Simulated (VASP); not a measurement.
## Ba16O: molecular dynamics (part 1 of 7)

Ba16O (defect cell, 17 atoms in the cell), computed with Kohn-Sham DFT of a periodic cell, PBEsol, VASP PAW PBE potentials, recommended, no spin polarisation (VASP 6.6.1).

It belongs to a series of runs on one base structure; here: dynamics from the last frame of the run before.

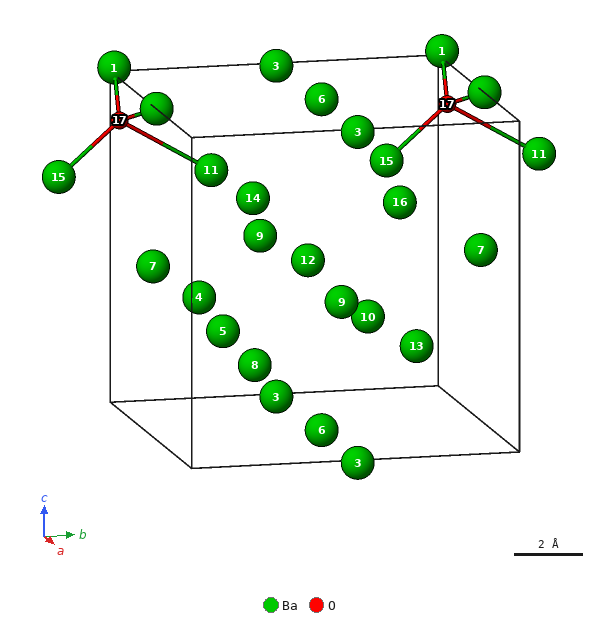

The input geometry (ball-and-stick view of the cell of the calculation, seen slightly off an axis; atoms are numbered from 1 in the order of the input). An atom can appear more than once, as a periodic image.

### INCAR
```
PREC = Accurate
ENCUT = 520
EDIFF = 1E-5
ISMEAR = -1
SIGMA = 0.1
LREAL = Auto
LASPH = T
NELM = 100
ALGO = Fast
ISIF = 2
LWAVE = F
LCHARG = T
GGA = PS
NBANDS = 97
IBRION = 0
NSW = 40
POTIM = 1.0
TEBEG = 1260.0
TEEND = 1260.0
ISYM = 0
NELMIN = 4
RANDOM_SEED = 942066 0 0
MDALGO = 3
LANGEVIN_GAMMA = 50 50
```

### KPOINTS
```
Automatic mesh
0
Gamma
  1 1 1
```

### POSCAR
```
Ba16O
1.0
   10.0400000000      0.0000000000      0.0000000000
    0.0000000000     10.0400000000      0.0000000000
    0.0000000000      0.0000000000     10.0400000000
Ba O
16 1
Direct
    0.0518023300     -0.0010097500      0.0221432000
    0.4652567700      0.0260598700     -0.0210015200
    0.0019330300      0.5060826000     -0.0077631900
   -0.0368147800      0.0323797100      0.5077340200
    0.2624777800      0.2786487800      0.2531906000
    0.5328481300      0.5124278700     -0.0032111600
    0.5173973900      0.0020358200      0.5139024700
    0.7364581800      0.2579244800      0.2467299900
   -0.0214872700      0.4625596300      0.4760135200
    0.2919771700      0.7133647700      0.2820581800
    0.2275677100      0.2516164100      0.7344183400
    0.5067421100      0.4770804900      0.5066876500
    0.7613672800      0.7455293300      0.2849147200
    0.7286069900      0.2544983900      0.7497752700
    0.2356096200      0.7844976200      0.7387554400
    0.7373232600      0.7002438200      0.7167525900
    0.2461284700     -0.0329763900      0.9025156300
```

Hardware: 1 thread of Intel Xeon (Sapphire Rapids), 64 GiB of memory available, shared host.

Launched with:
```bash
cat potpaw_PBE.64/Ba_sv/POTCAR potpaw_PBE.64/O/POTCAR > POTCAR
mpirun -np 1 vasp_gam > vasp.out
```

### OSZICAR
```
N       E                     dE             d eps       ncg     rms          rms(c)
DAV:   1     0.195714633620E+04    0.19571E+04   -0.74445E+04   194   0.149E+03
DAV:   2     0.187723065538E+03   -0.17694E+04   -0.17430E+04   299   0.308E+02
DAV:   3    -0.395691546277E+02   -0.22729E+03   -0.22433E+03   252   0.118E+02
DAV:   4    -0.517620753299E+02   -0.12193E+02   -0.12114E+02   268   0.233E+01
DAV:   5    -0.522137008050E+02   -0.45163E+00   -0.44883E+00   284   0.508E+00    0.137E+01
RMM:   6    -0.466400445785E+02    0.55737E+01   -0.26711E+01   245   0.628E+00    0.766E+00
RMM:   7    -0.469954264865E+02   -0.35538E+00   -0.99296E+00   258   0.290E+00    0.429E+00
RMM:   8    -0.469157222463E+02    0.79704E-01   -0.19439E+00   257   0.171E+00    0.175E+00
RMM:   9    -0.468660384331E+02    0.49684E-01   -0.54491E-01   256   0.102E+00    0.456E-01
RMM:  10    -0.468841251678E+02   -0.18087E-01   -0.22498E-01   314   0.456E-01    0.245E-01
RMM:  11    -0.468856266435E+02   -0.15015E-02   -0.49593E-02   297   0.239E-01    0.140E-01
RMM:  12    -0.468872968454E+02   -0.16702E-02   -0.26362E-02   272   0.180E-01    0.176E-01
RMM:  13    -0.468874507775E+02   -0.15393E-03   -0.19968E-02   292   0.146E-01    0.101E-01
RMM:  14    -0.468876061618E+02   -0.15538E-03   -0.51221E-03   293   0.717E-02    0.507E-02
RMM:  15    -0.468878237078E+02   -0.21755E-03   -0.33613E-03   230   0.409E-02    0.245E-02
RMM:  16    -0.468879204032E+02   -0.96695E-04   -0.13008E-03   209   0.247E-02    0.120E-02
RMM:  17    -0.468880100583E+02   -0.89655E-04   -0.97395E-04   182   0.178E-02    0.125E-02
RMM:  18    -0.468880548693E+02   -0.44811E-04   -0.49933E-04   160   0.113E-02    0.578E-03
RMM:  19    -0.468880959302E+02   -0.41061E-04   -0.42305E-04   121   0.781E-03    0.229E-03
RMM:  20    -0.468881257766E+02   -0.29846E-04   -0.30427E-04   119   0.628E-03    0.184E-03
RMM:  21    -0.468881514539E+02   -0.25677E-04   -0.26018E-04    84   0.452E-03    0.139E-03
RMM:  22    -0.468881717631E+02   -0.20309E-04   -0.20560E-04    75   0.398E-03    0.113E-03
RMM:  23    -0.468881907059E+02   -0.18943E-04   -0.19141E-04    73   0.374E-03    0.882E-04
RMM:  24    -0.468882066690E+02   -0.15963E-04   -0.16154E-04    74   0.365E-03    0.360E-04
RMM:  25    -0.468882215067E+02   -0.14838E-04   -0.14966E-04    68   0.336E-03    0.419E-04
RMM:  26    -0.468882342938E+02   -0.12787E-04   -0.12909E-04    59   0.315E-03    0.586E-04
RMM:  27    -0.468882461101E+02   -0.11816E-04   -0.11934E-04    60   0.313E-03    0.687E-04
RMM:  28    -0.468882567698E+02   -0.10660E-04   -0.10770E-04    67   0.325E-03    0.428E-04
RMM:  29    -0.468882663807E+02   -0.96109E-05   -0.97222E-05    60   0.298E-03
      1 T=  1294. E= -.44044860E+02 F= -.46888266E+02 E0= -.46831353E+02  EK= 0.28434E+01 SP= 0.00E+00 SK= 0.00E+00
       N       E                     dE             d eps       ncg     rms          rms(c)
DAV:   1    -0.468778409916E+02    0.10416E-01   -0.16474E+00   228   0.298E+00    0.273E-01
RMM:   2    -0.468809179748E+02   -0.30770E-02   -0.36353E-02   216   0.487E-01    0.954E-02
RMM:   3    -0.468813894377E+02   -0.47146E-03   -0.67862E-03   328   0.167E-01    0.536E-02
RMM:   4    -0.468814450982E+02   -0.55660E-04   -0.16079E-03   336   0.712E-02    0.188E-02
RMM:   5    -0.468814915632E+02   -0.46465E-04   -0.49851E-04   327   0.388E-02    0.993E-03
RMM:   6    -0.468815081128E+02   -0.16550E-04   -0.15992E-04   288   0.223E-02    0.580E-03
RMM:   7    -0.468815156003E+02   -0.74875E-05   -0.82497E-05   195   0.137E-02
      2 T=  1225. E= -.44188577E+02 F= -.46881516E+02 E0= -.46824061E+02  EK= 0.26929E+01 SP= 0.00E+00 SK= 0.00E+00
       N       E                     dE             d eps       ncg     rms          rms(c)
DAV:   1    -0.468720710402E+02    0.94371E-02   -0.21458E-01   227   0.173E+00    0.117E-01
RMM:   2    -0.468745223518E+02   -0.24513E-02   -0.27423E-02   260   0.405E-01    0.351E-02
RMM:   3    -0.468749029183E+02   -0.38057E-03   -0.46094E-03   338   0.157E-01    0.362E-02
RMM:   4    -0.468750120365E+02   -0.10912E-03   -0.13748E-03   330   0.729E-02    0.276E-02
RMM:   5    -0.468750537107E+02   -0.41674E-04   -0.54103E-04   311   0.494E-02    0.185E-02
RMM:   6    -0.468750676098E+02   -0.13899E-04   -0.21069E-04   309   0.289E-02    0.640E-03
RMM:   7    -0.468750799755E+02   -0.12366E-04   -0.12868E-04   259   0.215E-02    0.236E-03
RMM:   8    -0.468750837640E+02   -0.37884E-05   -0.46707E-05   196   0.121E-02
      3 T=  1162. E= -.44322354E+02 F= -.46875084E+02 E0= -.46817718E+02  EK= 0.25527E+01 SP= 0.00E+00 SK= 0.00E+00
       N       E                     dE             d eps       ncg     rms          rms(c)
DAV:   1    -0.468650523870E+02    0.10028E-01   -0.14296E-01   227   0.156E+00    0.106E-01
RMM:   2    -0.468667047173E+02   -0.16523E-02   -0.19017E-02   214   0.349E-01    0.413E-02
RMM:   3    -0.468669066156E+02   -0.20190E-03   -0.28834E-03   333   0.127E-01    0.406E-02
RMM:   4    -0.468669087403E+02   -0.21247E-05   -0.74219E-04   328   0.565E-02    0.174E-02
RMM:   5    -0.468669366838E+02   -0.27943E-04   -0.30853E-04   318   0.350E-02    0.997E-03
RMM:   6    -0.468669449131E+02   -0.82293E-05   -0.11268E-04   276   0.203E-02    0.504E-03
RMM:   7    -0.468669512945E+02   -0.63814E-05   -0.68789E-05   201   0.139E-02
      4 T=  1124. E= -.44396689E+02 F= -.46866951E+02 E0= -.46809708E+02  EK= 0.24703E+01 SP= 0.00E+00 SK= 0.00E+00
       N       E                     dE             d eps       ncg     rms          rms(c)
DAV:   1    -0.468615055506E+02    0.54394E-02   -0.15164E-01   202   0.158E+00    0.110E-01
RMM:   2    -0.468634228018E+02   -0.19173E-02   -0.21849E-02   221   0.360E-01    0.370E-02
RMM:   3    -0.468636602848E+02   -0.23748E-03   -0.32621E-03   332   0.135E-01    0.395E-02
RMM:   4    -0.468636963359E+02   -0.36051E-04   -0.85584E-04   327   0.582E-02    0.267E-02
RMM:   5    -0.468637094631E+02   -0.13127E-04   -0.35595E-04   316   0.397E-02    0.125E-02
RMM:   6    -0.468637197161E+02   -0.10253E-04   -0.12643E-04   273   0.220E-02    0.561E-03
RMM:   7    -0.468637280560E+02   -0.83399E-05   -0.82474E-05   212   0.163E-02
      5 T=  1045. E= -.44568345E+02 F= -.46863728E+02 E0= -.46806553E+02  EK= 0.22954E+01 SP= 0.00E+00 SK= 0.00E+00
       N       E                     dE             d eps       ncg     rms          rms(c)
DAV:   1    -0.468583994053E+02    0.53203E-02   -0.13390E-01   212   0.156E+00    0.113E-01
RMM:   2    -0.468604277104E+02   -0.20283E-02   -0.22902E-02   241   0.370E-01    0.378E-02
RMM:   3    -0.468607132894E+02   -0.28558E-03   -0.36331E-03   334   0.142E-01    0.384E-02
RMM:   4    -0.468607752487E+02   -0.61959E-04   -0.10068E-03   327   0.625E-02    0.290E-02
RMM:   5    -0.468607912907E+02   -0.16042E-04   -0.40910E-04   315   0.427E-02    0.157E-02
RMM:   6    -0.468608008482E+02   -0.95574E-05   -0.15930E-04   278   0.247E-02    0.601E-03
RMM:   7    -0.468608101470E+02   -0.92989E-05   -0.94855E-05   231   0.182E-02
      6 T=  1046. E= -.44561698E+02 F= -.46860810E+02 E0= -.46803664E+02  EK= 0.22991E+01 SP= 0.00E+00 SK= 0.00E+00
       N       E                     dE             d eps       ncg     rms          rms(c)
DAV:   1    -0.468551619826E+02    0.56389E-02   -0.86282E-02   228   0.145E+00    0.103E-01
RMM:   2    -0.468567373769E+02   -0.15754E-02   -0.18079E-02   203   0.335E-01    0.301E-02
RMM:   3    -0.468569306828E+02   -0.19331E-03   -0.26560E-03   332   0.123E-01    0.357E-02
RMM:   4    -0.468569658531E+02   -0.35170E-04   -0.68294E-04   323   0.515E-02    0.252E-02
RMM:   5    -0.468569724440E+02   -0.65909E-05   -0.27281E-04   310   0.344E-02    0.126E-02
RMM:   6    -0.468569784492E+02   -0.60052E-05   -0.98917E-05   265   0.194E-02
      7 T=  1089. E= -.44463525E+02 F= -.46856978E+02 E0= -.46799847E+02  EK= 0.23935E+01 SP= 0.00E+00 SK= 0.00E+00
       N       E                     dE             d eps       ncg     rms          rms(c)
DAV:   1    -0.468482179375E+02    0.87545E-02   -0.77459E-02   212   0.148E+00    0.947E-02
RMM:   2    -0.468499831604E+02   -0.17652E-02   -0.20297E-02   217   0.358E-01    0.264E-02
RMM:   3    -0.468502136407E+02   -0.23048E-03   -0.30875E-03   331   0.135E-01    0.341E-02
RMM:   4    -0.468502769531E+02   -0.63312E-04   -0.86544E-04   325   0.576E-02    0.276E-02
RMM:   5    -0.468502929242E+02   -0.15971E-04   -0.31954E-04   297   0.379E-02    0.207E-02
RMM:   6    -0.468502923021E+02    0.62218E-06   -0.14190E-04   299   0.233E-02    0.978E-03
RMM:   7    -0.468503008929E+02   -0.85908E-05   -0.13174E-04   241   0.189E-02    0.240E-03
RMM:   8    -0.468502999752E+02    0.91766E-06   -0.19232E-05   122   0.832E-03
      8 T=  1176. E= -.44265413E+02 F= -.46850300E+02 E0= -.46793142E+02  EK= 0.25849E+01 SP= 0.00E+00 SK= 0.00E+00
       N       E                     dE             d eps       ncg     rms          rms(c)
DAV:   1    -0.468446362517E+02    0.56646E-02   -0.30486E-01   212   0.182E+00    0.161E-01
RMM:   2    -0.468467761212E+02   -0.21399E-02   -0.24316E-02   202   0.384E-01    0.510E-02
RMM:   3    -0.468470292815E+02   -0.25316E-03   -0.35890E-03   338   0.139E-01    0.440E-02
RMM:   4    -0.468470354426E+02   -0.61611E-05   -0.93444E-04   330   0.621E-02    0.189E-02
RMM:   5    -0.468470652496E+02   -0.29807E-04   -0.37561E-04   319   0.386E-02    0.100E-02
RMM:   6    -0.468470779939E+02   -0.12744E-04   -0.16311E-04   288   0.228E-02    0.598E-03
RMM:   7    -0.468470834374E+02   -0.54436E-05   -0.68481E-05   191   0.139E-02
      9 T=  1280. E= -.44034854E+02 F= -.46847083E+02 E0= -.46789792E+02  EK= 0.28122E+01 SP= 0.00E+00 SK= 0.00E+00
       N       E                     dE             d eps       ncg     rms          rms(c)
DAV:   1    -0.468444953070E+02    0.25827E-02   -0.16812E-01   220   0.178E+00    0.133E-01
RMM:   2    -0.468472200639E+02   -0.27248E-02   -0.31142E-02   230   0.419E-01    0.421E-02
RMM:   3    -0.468475600988E+02   -0.34003E-03   -0.45067E-03   333   0.158E-01    0.454E-02
RMM:   4    -0.468476377442E+02   -0.77645E-04   -0.12499E-03   327   0.676E-02    0.396E-02
RMM:   5    -0.468476383237E+02   -0.57945E-06   -0.48425E-04   319   0.467E-02    0.232E-02
RMM:   6    -0.468476408451E+02   -0.25215E-05   -0.21257E-04   306   0.275E-02    0.827E-03
RMM:   7    -0.468476503279E+02   -0.94828E-05   -0.11086E-04   245   0.195E-02    0.352E-03
RMM:   8    -0.468476527558E+02   -0.24278E-05   -0.33977E-05   160   0.106E-02
     10 T=  1332. E= -.43921136E+02 F= -.46847653E+02 E0= -.46790152E+02  EK= 0.29265E+01 SP= 0.00E+00 SK= 0.00E+00
       N       E                     dE             d eps       ncg     rms          rms(c)
DAV:   1    -0.468429313823E+02    0.47189E-02   -0.72782E-02   220   0.162E+00    0.110E-01
RMM:   2    -0.468448914566E+02   -0.19601E-02   -0.22686E-02   200   0.373E-01    0.385E-02
RMM:   3    -0.468450964261E+02   -0.20497E-03   -0.30106E-03   326   0.135E-01    0.409E-02
RMM:   4    -0.468451226017E+02   -0.26176E-04   -0.80290E-04   326   0.562E-02    0.255E-02
RMM:   5    -0.468451303271E+02   -0.77253E-05   -0.32898E-04   312   0.369E-02    0.121E-02
RMM:   6    -0.468451376634E+02   -0.73363E-05   -0.10181E-04   253   0.196E-02    0.664E-03
RMM:   7    -0.468451442507E+02   -0.65873E-05   -0.68738E-05   197   0.146E-02
     11 T=  1264. E= -.44066827E+02 F= -.46845144E+02 E0= -.46787414E+02  EK= 0.27783E+01 SP= 0.00E+00 SK= 0.00E+00
       N       E                     dE             d eps       ncg     rms          rms(c)
DAV:   1    -0.468390184986E+02    0.61192E-02   -0.77030E-02   220   0.153E+00    0.973E-02
RMM:   2    -0.468408497770E+02   -0.18313E-02   -0.20962E-02   202   0.360E-01    0.331E-02
RMM:   3    -0.468410357054E+02   -0.18593E-03   -0.27258E-03   329   0.129E-01    0.398E-02
RMM:   4    -0.468410707774E+02   -0.35072E-04   -0.72403E-04   331   0.530E-02    0.301E-02
RMM:   5    -0.468410752807E+02   -0.45033E-05   -0.29526E-04   305   0.358E-02    0.180E-02
RMM:   6    -0.468410799226E+02   -0.46420E-05   -0.10536E-04   263   0.197E-02    0.118E-02
RMM:   7    -0.468410846899E+02   -0.47672E-05   -0.94143E-05   226   0.163E-02
     12 T=  1177. E= -.44255149E+02 F= -.46841085E+02 E0= -.46783089E+02  EK= 0.25859E+01 SP= 0.00E+00 SK= 0.00E+00
       N       E                     dE             d eps       ncg     rms          rms(c)
DAV:   1    -0.468366469493E+02    0.44330E-02   -0.70616E-02   212   0.149E+00    0.972E-02
RMM:   2    -0.468383676978E+02   -0.17207E-02   -0.19943E-02   209   0.351E-01    0.366E-02
RMM:   3    -0.468385702502E+02   -0.20255E-03   -0.28725E-03   338   0.130E-01    0.389E-02
RMM:   4    -0.468386005848E+02   -0.30335E-04   -0.76428E-04   324   0.553E-02    0.258E-02
RMM:   5    -0.468386078358E+02   -0.72510E-05   -0.34747E-04   315   0.384E-02    0.116E-02
RMM:   6    -0.468386167376E+02   -0.89018E-05   -0.11249E-04   267   0.205E-02    0.633E-03
RMM:   7    -0.468386242744E+02   -0.75368E-05   -0.77276E-05   204   0.153E-02
     13 T=  1172. E= -.44263575E+02 F= -.46838624E+02 E0= -.46780449E+02  EK= 0.25750E+01 SP= 0.00E+00 SK= 0.00E+00
       N       E                     dE             d eps       ncg     rms          rms(c)
DAV:   1    -0.468362819520E+02    0.23348E-02   -0.20309E-01   212   0.174E+00    0.136E-01
RMM:   2    -0.468390265384E+02   -0.27446E-02   -0.30927E-02   239   0.407E-01    0.489E-02
RMM:   3    -0.468393493152E+02   -0.32278E-03   -0.42282E-03   335   0.153E-01    0.477E-02
RMM:   4    -0.468394198369E+02   -0.70522E-04   -0.11996E-03   327   0.680E-02    0.359E-02
RMM:   5    -0.468394364229E+02   -0.16586E-04   -0.46140E-04   321   0.466E-02    0.175E-02
RMM:   6    -0.468394489922E+02   -0.12569E-04   -0.17782E-04   280   0.266E-02    0.635E-03
RMM:   7    -0.468394595535E+02   -0.10561E-04   -0.10533E-04   239   0.196E-02    0.387E-03
RMM:   8    -0.468394621363E+02   -0.25829E-05   -0.34882E-05   173   0.110E-02
     14 T=  1197. E= -.44209608E+02 F= -.46839462E+02 E0= -.46781205E+02  EK= 0.26299E+01 SP= 0.00E+00 SK= 0.00E+00
       N       E                     dE             d eps       ncg     rms          rms(c)
DAV:   1    -0.468373311271E+02    0.21284E-02   -0.59213E-02   212   0.147E+00    0.953E-02
RMM:   2    -0.468390456397E+02   -0.17145E-02   -0.19864E-02   211   0.351E-01    0.302E-02
RMM:   3    -0.468392433919E+02   -0.19775E-03   -0.27925E-03   332   0.127E-01    0.364E-02
RMM:   4    -0.468392784062E+02   -0.35014E-04   -0.75080E-04   320   0.538E-02    0.252E-02
RMM:   5    -0.468392881563E+02   -0.97500E-05   -0.30124E-04   296   0.359E-02    0.140E-02
RMM:   6    -0.468392951610E+02   -0.70047E-05   -0.10360E-04   256   0.197E-02    0.104E-02
RMM:   7    -0.468393000884E+02   -0.49274E-05   -0.84246E-05   205   0.159E-02
     15 T=  1185. E= -.44234441E+02 F= -.46839300E+02 E0= -.46780978E+02  EK= 0.26049E+01 SP= 0.00E+00 SK= 0.00E+00
       N       E                     dE             d eps       ncg     rms          rms(c)
DAV:   1    -0.468400768049E+02   -0.78164E-03   -0.22931E-01   220   0.171E+00    0.146E-01
RMM:   2    -0.468425176442E+02   -0.24408E-02   -0.27375E-02   210   0.383E-01    0.476E-02
RMM:   3    -0.468427785996E+02   -0.26096E-03   -0.37951E-03   330   0.140E-01    0.449E-02
RMM:   4    -0.468427985560E+02   -0.19956E-04   -0.96574E-04   324   0.610E-02    0.278E-02
RMM:   5    -0.468428128225E+02   -0.14266E-04   -0.39395E-04   309   0.400E-02    0.112E-02
RMM:   6    -0.468428236149E+02   -0.10792E-04   -0.13456E-04   266   0.216E-02    0.703E-03
RMM:   7    -0.468428313353E+02   -0.77204E-05   -0.84196E-05   208   0.156E-02
     16 T=  1275. E= -.44040078E+02 F= -.46842831E+02 E0= -.46784506E+02  EK= 0.28028E+01 SP= 0.00E+00 SK= 0.00E+00
       N       E                     dE             d eps       ncg     rms          rms(c)
DAV:   1    -0.468431416959E+02   -0.31808E-03   -0.59102E-02   211   0.156E+00    0.100E-01
RMM:   2    -0.468449286464E+02   -0.17870E-02   -0.20632E-02   207   0.350E-01    0.340E-02
RMM:   3    -0.468451138185E+02   -0.18517E-03   -0.26706E-03   333   0.127E-01    0.379E-02
RMM:   4    -0.468451451696E+02   -0.31351E-04   -0.75284E-04   323   0.545E-02    0.244E-02
RMM:   5    -0.468451566132E+02   -0.11444E-04   -0.31515E-04   302   0.366E-02    0.123E-02
```

Run time: the PBEsol dynamics run behind this (17 atoms in its input) took 55 min (wall time) on one MPI rank of Intel Xeon Platinum 8488C (Sapphire Rapids). The machine was shared with other jobs, which can slow a run.
